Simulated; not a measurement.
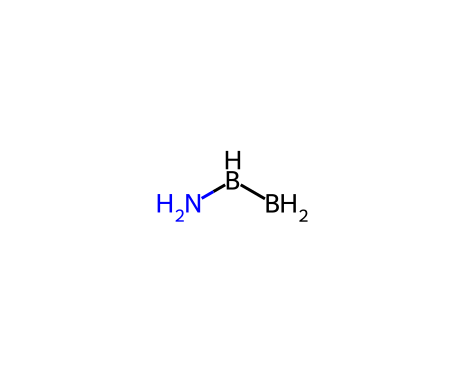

Computed geometry: PBE0-D4/def2-TZVP optimisation. No frequency run is at hand to confirm it as a minimum. Properties computed with RKS r2SCAN-D4/def2-TZVPP.

Computed properties:

The species is B₂H₅N (`BBN`).
- dispersion correction: −2.1 kJ/mol

Timing: the r2SCAN-D4/def2-TZVPP run behind this (8 atoms in its input) took 2.5 s of wall time on 2 threads of Arm Neoverse V1. The host was shared with other jobs. The program was a development build.
